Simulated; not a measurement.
Run report: ZnH2Cl2, molecular dynamics (part 1 of 3)

ZnH2Cl2, computed with RKS PBE0/def2-SVP.

It belongs to a series of runs on one base structure; here: dynamics from the highest image of the converged band.

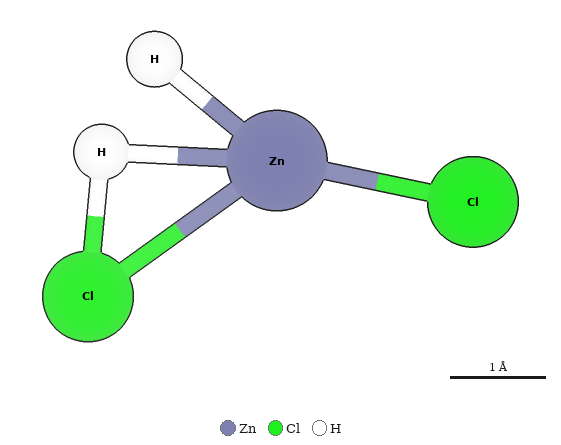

Fig. 1: The structure as given in the input (ball-and-stick view, seen on its broad side). Sticks mark near contacts.

Input:
```yaml
crystal:
  periodic: [false, false, false]
  atoms:
    - { symbol: Zn, position_ang: [-0.620474, 0.0, -0.125856] }
    - { symbol: Cl, position_ang: [0.194628, 0.0, 2.189429] }
    - { symbol: Cl, position_ang: [0.379801, 0.0, -1.983132] }
    - { symbol: H, position_ang: [-2.011108, 0.0, 0.804432] }
    - { symbol: H, position_ang: [-1.227748, 0.0, 1.618526] }
basis:
  gaussian: { orbitals: def2-SVP }
hamiltonian:
  xc: pbe0
md:
  timestep: 0.5
  n_steps: 200
  ensemble: nve
  temperature: 300.0
  initial_velocities: maxwell_boltzmann
  seed: 3632
```

Hardware: 1 thread of Arm Neoverse V2, 24 GiB of memory available, shared host.

Command:
```bash
dft run input.yaml --threads 1 --pin off --max-ram 2048MiB --backend cpu --events-out ev --progress --plain --runs-dir out
```

What the program printed:
```
Engine: dft, aarch64-unknown-linux-gnu
Functional definition: PBE0
  parameter a = 0.25
  parameter kappa = 0.804
  parameter beta = 0.06672455060314922
  exchange = (1 - a)*pbe_x(kappa = kappa, mu = beta*pi^2/3) + a*exact_x
  correlation = pbe_c(beta = beta)
768 factors; integrals over basis functions are off by at most 3.6e-4 eV
mean field evaluation 1: about -73466.8597 eV, gradient 3.2e1 eV
mean field evaluation 2: about -73465.4728 eV, gradient 4.4e1 eV
mean field evaluation 4: about -73468.6189 eV, gradient 5.3e-1 eV
mean field evaluation 8: about -73468.6829 eV, gradient 5.3e-2 eV
mean field evaluation 16: about -73468.6829 eV, gradient 3.1e-5 eV
mean field -73468.68291904 eV, -2699.9242984128 hartree, gradient 3.1e-5 eV, S^2 0.000000; 0 other end points of the search recorded, 0 dependent functions left out
the calculation of the forces begins
reference -73468.68294874 eV, -2699.9242995042 hartree; 33, 33 occupied and 44, 44 virtual orbitals, 768 factors
md step     0: t =     0.00 fs  T =   300.0 K  F+E_penalty+E_count = -73468.68291904 eV  E_kin = 0.116334 eV  conserved = -73468.56658504 eV  (27 SCF iters)
these checks for a lower state are left out or cut short: starts, cluster_reference, orbital_swaps, neighbouring_geometries, increment
768 factors; integrals over basis functions are off by at most 3.4e-4 eV
mean field -73468.68041717 eV, -2699.9242064709 hartree, gradient 1.7e-5 eV, S^2 0.000000; 0 other end points of the search recorded, 0 dependent functions left out
the calculation of the forces begins
reference -73468.68044686 eV, -2699.9242075618 hartree; 33, 33 occupied and 44, 44 virtual orbitals, 768 factors
md step     1: t =     0.50 fs  T =   293.6 K  F+E_penalty+E_count = -73468.68041717 eV  E_kin = 0.113846 eV  conserved = -73468.56657097 eV  (31 SCF iters)
[... from here on the SCF iterations and repeated set-up lines of each step are left out, up to the last step ...]
md step     2: t =     1.00 fs  T =   275.4 K  F+E_penalty+E_count = -73468.67331745 eV  E_kin = 0.106788 eV  conserved = -73468.56652974 eV  (31 SCF iters)
md step     3: t =     1.50 fs  T =   247.1 K  F+E_penalty+E_count = -73468.66227985 eV  E_kin = 0.095815 eV  conserved = -73468.56646447 eV  (30 SCF iters)
md step     4: t =     2.00 fs  T =   211.4 K  F+E_penalty+E_count = -73468.64834164 eV  E_kin = 0.081960 eV  conserved = -73468.56638138 eV  (24 SCF iters)
md step     5: t =     2.50 fs  T =   171.6 K  F+E_penalty+E_count = -73468.63282039 eV  E_kin = 0.066532 eV  conserved = -73468.56628790 eV  (24 SCF iters)
md step     6: t =     3.00 fs  T =   131.5 K  F+E_penalty+E_count = -73468.61718908 eV  E_kin = 0.050994 eV  conserved = -73468.56619476 eV  (25 SCF iters)
md step     7: t =     3.50 fs  T =    94.9 K  F+E_penalty+E_count = -73468.60292412 eV  E_kin = 0.036813 eV  conserved = -73468.56611076 eV  (24 SCF iters)
md step     8: t =     4.00 fs  T =    65.3 K  F+E_penalty+E_count = -73468.59135690 eV  E_kin = 0.025312 eV  conserved = -73468.56604450 eV  (24 SCF iters)
md step     9: t =     4.50 fs  T =    45.2 K  F+E_penalty+E_count = -73468.58353771 eV  E_kin = 0.017535 eV  conserved = -73468.56600246 eV  (25 SCF iters)
md step    10: t =     5.00 fs  T =    36.5 K  F+E_penalty+E_count = -73468.58013342 eV  E_kin = 0.014145 eV  conserved = -73468.56598818 eV  (25 SCF iters)
md step    11: t =     5.50 fs  T =    39.6 K  F+E_penalty+E_count = -73468.58137112 eV  E_kin = 0.015369 eV  conserved = -73468.56600193 eV  (25 SCF iters)
md step    12: t =     6.00 fs  T =    54.1 K  F+E_penalty+E_count = -73468.58703293 eV  E_kin = 0.020992 eV  conserved = -73468.56604093 eV  (24 SCF iters)
md step    13: t =     6.50 fs  T =    78.4 K  F+E_penalty+E_count = -73468.59649893 eV  E_kin = 0.030399 eV  conserved = -73468.56610001 eV  (24 SCF iters)
md step    14: t =     7.00 fs  T =   110.0 K  F+E_penalty+E_count = -73468.60882835 eV  E_kin = 0.042656 eV  conserved = -73468.56617256 eV  (24 SCF iters)
md step    15: t =     7.50 fs  T =   146.0 K  F+E_penalty+E_count = -73468.62286526 eV  E_kin = 0.056613 eV  conserved = -73468.56625220 eV  (24 SCF iters)
md step    16: t =     8.00 fs  T =   183.1 K  F+E_penalty+E_count = -73468.63734957 eV  E_kin = 0.071019 eV  conserved = -73468.56633081 eV  (24 SCF iters)
md step    17: t =     8.50 fs  T =   218.2 K  F+E_penalty+E_count = -73468.65103076 eV  E_kin = 0.084627 eV  conserved = -73468.56640359 eV  (30 SCF iters)
md step    18: t =     9.00 fs  T =   248.3 K  F+E_penalty+E_count = -73468.66275922 eV  E_kin = 0.096293 eV  conserved = -73468.56646577 eV  (30 SCF iters)
md step    19: t =     9.50 fs  T =   270.9 K  F+E_penalty+E_count = -73468.67156373 eV  E_kin = 0.105050 eV  conserved = -73468.56651420 eV  (30 SCF iters)
md step    20: t =    10.00 fs  T =   284.1 K  F+E_penalty+E_count = -73468.67670702 eV  E_kin = 0.110160 eV  conserved = -73468.56654663 eV  (26 SCF iters)
md step    21: t =    10.50 fs  T =   286.7 K  F+E_penalty+E_count = -73468.67772579 eV  E_kin = 0.111164 eV  conserved = -73468.56656158 eV  (30 SCF iters)
md step    22: t =    11.00 fs  T =   278.3 K  F+E_penalty+E_count = -73468.67445958 eV  E_kin = 0.107902 eV  conserved = -73468.56655752 eV  (29 SCF iters)
md step    23: t =    11.50 fs  T =   259.3 K  F+E_penalty+E_count = -73468.66707595 eV  E_kin = 0.100544 eV  conserved = -73468.56653212 eV  (29 SCF iters)
md step    24: t =    12.00 fs  T =   231.1 K  F+E_penalty+E_count = -73468.65609845 eV  E_kin = 0.089615 eV  conserved = -73468.56648368 eV  (29 SCF iters)
md step    25: t =    12.50 fs  T =   196.0 K  F+E_penalty+E_count = -73468.64243019 eV  E_kin = 0.076019 eV  conserved = -73468.56641091 eV  (29 SCF iters)
md step    26: t =    13.00 fs  T =   157.4 K  F+E_penalty+E_count = -73468.62736227 eV  E_kin = 0.061048 eV  conserved = -73468.56631472 eV  (29 SCF iters)
md step    27: t =    13.50 fs  T =   119.5 K  F+E_penalty+E_count = -73468.61253942 eV  E_kin = 0.046338 eV  conserved = -73468.56620149 eV  (30 SCF iters)
md step    28: t =    14.00 fs  T =    87.1 K  F+E_penalty+E_count = -73468.59984494 eV  E_kin = 0.033760 eV  conserved = -73468.56608476 eV  (30 SCF iters)
md step    29: t =    14.50 fs  T =    65.0 K  F+E_penalty+E_count = -73468.59118018 eV  E_kin = 0.025195 eV  conserved = -73468.56598482 eV  (23 SCF iters)
md step    30: t =    15.00 fs  T =    57.3 K  F+E_penalty+E_count = -73468.58814728 eV  E_kin = 0.022222 eV  conserved = -73468.56592495 eV  (24 SCF iters)
md step    31: t =    15.50 fs  T =    66.5 K  F+E_penalty+E_count = -73468.59169534 eV  E_kin = 0.025771 eV  conserved = -73468.56592418 eV  (23 SCF iters)
md step    32: t =    16.00 fs  T =    92.4 K  F+E_penalty+E_count = -73468.60183513 eV  E_kin = 0.035845 eV  conserved = -73468.56599013 eV  (23 SCF iters)
md step    33: t =    16.50 fs  T =   132.6 K  F+E_penalty+E_count = -73468.61752886 eV  E_kin = 0.051413 eV  conserved = -73468.56611540 eV  (23 SCF iters)
md step    34: t =    17.00 fs  T =   181.9 K  F+E_penalty+E_count = -73468.63681034 eV  E_kin = 0.070532 eV  conserved = -73468.56627881 eV  (24 SCF iters)
md step    35: t =    17.50 fs  T =   233.8 K  F+E_penalty+E_count = -73468.65711177 eV  E_kin = 0.090660 eV  conserved = -73468.56645221 eV  (30 SCF iters)
md step    36: t =    18.00 fs  T =   281.3 K  F+E_penalty+E_count = -73468.67570281 eV  E_kin = 0.109095 eV  conserved = -73468.56660761 eV  (30 SCF iters)
md step    37: t =    18.50 fs  T =   318.2 K  F+E_penalty+E_count = -73468.69013023 eV  E_kin = 0.123408 eV  conserved = -73468.56672229 eV  (30 SCF iters)
md step    38: t =    19.00 fs  T =   339.9 K  F+E_penalty+E_count = -73468.69857313 eV  E_kin = 0.131791 eV  conserved = -73468.56678174 eV  (30 SCF iters)
md step    39: t =    19.50 fs  T =   343.7 K  F+E_penalty+E_count = -73468.70007418 eV  E_kin = 0.133292 eV  conserved = -73468.56678170 eV  (26 SCF iters)
md step    40: t =    20.00 fs  T =   329.9 K  F+E_penalty+E_count = -73468.69463258 eV  E_kin = 0.127910 eV  conserved = -73468.56672243 eV  (30 SCF iters)
md step    41: t =    20.50 fs  T =   300.6 K  F+E_penalty+E_count = -73468.68318620 eV  E_kin = 0.116574 eV  conserved = -73468.56661248 eV  (30 SCF iters)
md step    42: t =    21.00 fs  T =   260.5 K  F+E_penalty+E_count = -73468.66747914 eV  E_kin = 0.101013 eV  conserved = -73468.56646601 eV  (31 SCF iters)
md step    43: t =    21.50 fs  T =   215.4 K  F+E_penalty+E_count = -73468.64983391 eV  E_kin = 0.083532 eV  conserved = -73468.56630192 eV  (30 SCF iters)
md step    44: t =    22.00 fs  T =   172.0 K  F+E_penalty+E_count = -73468.63284423 eV  E_kin = 0.066701 eV  conserved = -73468.56614309 eV  (24 SCF iters)
md step    45: t =    22.50 fs  T =   136.7 K  F+E_penalty+E_count = -73468.61901920 eV  E_kin = 0.053007 eV  conserved = -73468.56601183 eV  (23 SCF iters)
md step    46: t =    23.00 fs  T =   114.8 K  F+E_penalty+E_count = -73468.61043398 eV  E_kin = 0.044508 eV  conserved = -73468.56592581 eV  (24 SCF iters)
md step    47: t =    23.50 fs  T =   109.7 K  F+E_penalty+E_count = -73468.60844896 eV  E_kin = 0.042554 eV  conserved = -73468.56589523 eV  (23 SCF iters)
md step    48: t =    24.00 fs  T =   122.8 K  F+E_penalty+E_count = -73468.61354910 eV  E_kin = 0.047628 eV  conserved = -73468.56592093 eV  (23 SCF iters)
md step    49: t =    24.50 fs  T =   153.0 K  F+E_penalty+E_count = -73468.62532933 eV  E_kin = 0.059334 eV  conserved = -73468.56599520 eV  (23 SCF iters)
md step    50: t =    25.00 fs  T =   197.3 K  F+E_penalty+E_count = -73468.64261210 eV  E_kin = 0.076507 eV  conserved = -73468.56610490 eV  (24 SCF iters)
md step    51: t =    25.50 fs  T =   251.2 K  F+E_penalty+E_count = -73468.66364987 eV  E_kin = 0.097414 eV  conserved = -73468.56623584 eV  (30 SCF iters)
md step    52: t =    26.00 fs  T =   309.4 K  F+E_penalty+E_count = -73468.68635010 eV  E_kin = 0.119973 eV  conserved = -73468.56637693 eV  (30 SCF iters)
md step    53: t =    26.50 fs  T =   366.0 K  F+E_penalty+E_count = -73468.70846731 eV  E_kin = 0.141947 eV  conserved = -73468.56652046 eV  (29 SCF iters)
md step    54: t =    27.00 fs  T =   415.4 K  F+E_penalty+E_count = -73468.72774358 eV  E_kin = 0.161082 eV  conserved = -73468.56666178 eV  (29 SCF iters)
md step    55: t =    27.50 fs  T =   451.8 K  F+E_penalty+E_count = -73468.74201247 eV  E_kin = 0.175217 eV  conserved = -73468.56679504 eV  (29 SCF iters)
md step    56: t =    28.00 fs  T =   470.4 K  F+E_penalty+E_count = -73468.74932716 eV  E_kin = 0.182420 eV  conserved = -73468.56690763 eV  (29 SCF iters)
md step    57: t =    28.50 fs  T =   467.3 K  F+E_penalty+E_count = -73468.74819369 eV  E_kin = 0.181222 eV  conserved = -73468.56697167 eV  (29 SCF iters)
md step    58: t =    29.00 fs  T =   441.1 K  F+E_penalty+E_count = -73468.73798763 eV  E_kin = 0.171038 eV  conserved = -73468.56694915 eV  (29 SCF iters)
md step    59: t =    29.50 fs  T =   393.8 K  F+E_penalty+E_count = -73468.71951574 eV  E_kin = 0.152714 eV  conserved = -73468.56680209 eV  (26 SCF iters)
md step    60: t =    30.00 fs  T =   332.7 K  F+E_penalty+E_count = -73468.69553395 eV  E_kin = 0.129015 eV  conserved = -73468.56651877 eV  (29 SCF iters)
md step    61: t =    30.50 fs  T =   270.0 K  F+E_penalty+E_count = -73468.67082800 eV  E_kin = 0.104683 eV  conserved = -73468.56614457 eV  (29 SCF iters)
md step    62: t =    31.00 fs  T =   220.9 K  F+E_penalty+E_count = -73468.65143524 eV  E_kin = 0.085645 eV  conserved = -73468.56578999 eV  (30 SCF iters)
md step    63: t =    31.50 fs  T =   199.4 K  F+E_penalty+E_count = -73468.64293112 eV  E_kin = 0.077338 eV  conserved = -73468.56559284 eV  (23 SCF iters)
md step    64: t =    32.00 fs  T =   213.3 K  F+E_penalty+E_count = -73468.64836824 eV  E_kin = 0.082725 eV  conserved = -73468.56564324 eV  (23 SCF iters)
md step    65: t =    32.50 fs  T =   260.5 K  F+E_penalty+E_count = -73468.66695641 eV  E_kin = 0.101031 eV  conserved = -73468.56592504 eV  (24 SCF iters)
md step    66: t =    33.00 fs  T =   330.1 K  F+E_penalty+E_count = -73468.69431565 eV  E_kin = 0.127991 eV  conserved = -73468.56632433 eV  (30 SCF iters)
md step    67: t =    33.50 fs  T =   406.1 K  F+E_penalty+E_count = -73468.72417820 eV  E_kin = 0.157480 eV  conserved = -73468.56669788 eV  (29 SCF iters)
md step    68: t =    34.00 fs  T =   473.5 K  F+E_penalty+E_count = -73468.75055909 eV  E_kin = 0.183615 eV  conserved = -73468.56694418 eV  (29 SCF iters)
md step    69: t =    34.50 fs  T =   521.7 K  F+E_penalty+E_count = -73468.76934902 eV  E_kin = 0.202317 eV  conserved = -73468.56703198 eV  (30 SCF iters)
md step    70: t =    35.00 fs  T =   546.4 K  F+E_penalty+E_count = -73468.77887650 eV  E_kin = 0.211892 eV  conserved = -73468.56698460 eV  (30 SCF iters)
md step    71: t =    35.50 fs  T =   548.7 K  F+E_penalty+E_count = -73468.77962304 eV  E_kin = 0.212773 eV  conserved = -73468.56685011 eV  (30 SCF iters)
md step    72: t =    36.00 fs  T =   533.4 K  F+E_penalty+E_count = -73468.77353277 eV  E_kin = 0.206859 eV  conserved = -73468.56667419 eV  (30 SCF iters)
md step    73: t =    36.50 fs  T =   507.5 K  F+E_penalty+E_count = -73468.76330114 eV  E_kin = 0.196811 eV  conserved = -73468.56649050 eV  (30 SCF iters)
md step    74: t =    37.00 fs  T =   478.4 K  F+E_penalty+E_count = -73468.75182495 eV  E_kin = 0.185503 eV  conserved = -73468.56632202 eV  (30 SCF iters)
md step    75: t =    37.50 fs  T =   453.0 K  F+E_penalty+E_count = -73468.74182973 eV  E_kin = 0.175649 eV  conserved = -73468.56618083 eV  (30 SCF iters)
md step    76: t =    38.00 fs  T =   437.2 K  F+E_penalty+E_count = -73468.73563155 eV  E_kin = 0.169554 eV  conserved = -73468.56607763 eV  (24 SCF iters)
md step    77: t =    38.50 fs  T =   435.6 K  F+E_penalty+E_count = -73468.73494309 eV  E_kin = 0.168918 eV  conserved = -73468.56602482 eV  (24 SCF iters)
md step    78: t =    39.00 fs  T =   450.3 K  F+E_penalty+E_count = -73468.74066750 eV  E_kin = 0.174629 eV  conserved = -73468.56603810 eV  (25 SCF iters)
md step    79: t =    39.50 fs  T =   481.0 K  F+E_penalty+E_count = -73468.75265511 eV  E_kin = 0.186520 eV  conserved = -73468.56613541 eV  (29 SCF iters)
md step    80: t =    40.00 fs  T =   523.8 K  F+E_penalty+E_count = -73468.76945229 eV  E_kin = 0.203123 eV  conserved = -73468.56632962 eV  (29 SCF iters)
md step    81: t =    40.50 fs  T =   571.3 K  F+E_penalty+E_count = -73468.78815531 eV  E_kin = 0.221540 eV  conserved = -73468.56661514 eV  (29 SCF iters)
md step    82: t =    41.00 fs  T =   612.8 K  F+E_penalty+E_count = -73468.80457565 eV  E_kin = 0.237627 eV  conserved = -73468.56694890 eV  (29 SCF iters)
md step    83: t =    41.50 fs  T =   636.3 K  F+E_penalty+E_count = -73468.81398686 eV  E_kin = 0.246752 eV  conserved = -73468.56723464 eV  (29 SCF iters)
md step    84: t =    42.00 fs  T =   632.6 K  F+E_penalty+E_count = -73468.81264400 eV  E_kin = 0.245312 eV  conserved = -73468.56733162 eV  (29 SCF iters)
md step    85: t =    42.50 fs  T =   600.3 K  F+E_penalty+E_count = -73468.79988658 eV  E_kin = 0.232776 eV  conserved = -73468.56711074 eV  (29 SCF iters)
md step    86: t =    43.00 fs  T =   550.2 K  F+E_penalty+E_count = -73468.77992591 eV  E_kin = 0.213364 eV  conserved = -73468.56656146 eV  (29 SCF iters)
md step    87: t =    43.50 fs  T =   505.1 K  F+E_penalty+E_count = -73468.76175209 eV  E_kin = 0.195869 eV  conserved = -73468.56588333 eV  (30 SCF iters)
md step    88: t =    44.00 fs  T =   491.3 K  F+E_penalty+E_count = -73468.75595324 eV  E_kin = 0.190516 eV  conserved = -73468.56543737 eV  (30 SCF iters)
md step    89: t =    44.50 fs  T =   525.5 K  F+E_penalty+E_count = -73468.76931303 eV  E_kin = 0.203796 eV  conserved = -73468.56551689 eV  (24 SCF iters)
md step    90: t =    45.00 fs  T =   604.5 K  F+E_penalty+E_count = -73468.80054022 eV  E_kin = 0.234429 eV  conserved = -73468.56611089 eV  (30 SCF iters)
md step    91: t =    45.50 fs  T =   705.4 K  F+E_penalty+E_count = -73468.84045130 eV  E_kin = 0.273545 eV  conserved = -73468.56690673 eV  (30 SCF iters)
md step    92: t =    46.00 fs  T =   796.9 K  F+E_penalty+E_count = -73468.87656144 eV  E_kin = 0.309031 eV  conserved = -73468.56753018 eV  (29 SCF iters)
md step    93: t =    46.50 fs  T =   853.4 K  F+E_penalty+E_count = -73468.89870873 eV  E_kin = 0.330934 eV  conserved = -73468.56777462 eV  (29 SCF iters)
md step    94: t =    47.00 fs  T =   863.2 K  F+E_penalty+E_count = -73468.90235977 eV  E_kin = 0.334712 eV  conserved = -73468.56764731 eV  (29 SCF iters)
md step    95: t =    47.50 fs  T =   829.0 K  F+E_penalty+E_count = -73468.88874965 eV  E_kin = 0.321470 eV  conserved = -73468.56727932 eV  (29 SCF iters)
md step    96: t =    48.00 fs  T =   763.9 K  F+E_penalty+E_count = -73468.86305172 eV  E_kin = 0.296232 eV  conserved = -73468.56681948 eV  (26 SCF iters)
md step    97: t =    48.50 fs  T =   685.3 K  F+E_penalty+E_count = -73468.83212895 eV  E_kin = 0.265749 eV  conserved = -73468.56638011 eV  (30 SCF iters)
md step    98: t =    49.00 fs  T =   610.5 K  F+E_penalty+E_count = -73468.80275998 eV  E_kin = 0.236738 eV  conserved = -73468.56602203 eV  (30 SCF iters)
md step    99: t =    49.50 fs  T =   553.9 K  F+E_penalty+E_count = -73468.78057145 eV  E_kin = 0.214796 eV  conserved = -73468.56577516 eV  (24 SCF iters)
md step   100: t =    50.00 fs  T =   525.7 K  F+E_penalty+E_count = -73468.76949495 eV  E_kin = 0.203845 eV  conserved = -73468.56564995 eV  (23 SCF iters)
md step   101: t =    50.50 fs  T =   530.9 K  F+E_penalty+E_count = -73468.77153141 eV  E_kin = 0.205879 eV  conserved = -73468.56565267 eV  (23 SCF iters)
md step   102: t =    51.00 fs  T =   569.5 K  F+E_penalty+E_count = -73468.78662957 eV  E_kin = 0.220840 eV  conserved = -73468.56578971 eV  (23 SCF iters)
md step   103: t =    51.50 fs  T =   635.8 K  F+E_penalty+E_count = -73468.81260695 eV  E_kin = 0.246544 eV  conserved = -73468.56606284 eV  (31 SCF iters)
md step   104: t =    52.00 fs  T =   718.7 K  F+E_penalty+E_count = -73468.84516518 eV  E_kin = 0.278704 eV  conserved = -73468.56646114 eV  (30 SCF iters)
md step   105: t =    52.50 fs  T =   802.6 K  F+E_penalty+E_count = -73468.87816050 eV  E_kin = 0.311221 eV  conserved = -73468.56693985 eV  (29 SCF iters)
md step   106: t =    53.00 fs  T =   869.1 K  F+E_penalty+E_count = -73468.90441425 eV  E_kin = 0.337015 eV  conserved = -73468.56739954 eV  (29 SCF iters)
md step   107: t =    53.50 fs  T =   901.7 K  F+E_penalty+E_count = -73468.91733948 eV  E_kin = 0.349658 eV  conserved = -73468.56768157 eV  (29 SCF iters)
```

Timing: the PBE0/def2-SVP dynamics run behind this (5 atoms in its input) needed 9.7 min (wall time) on one thread of Arm Neoverse V2. The machine was shared, so the time is rough. The program was a development build.
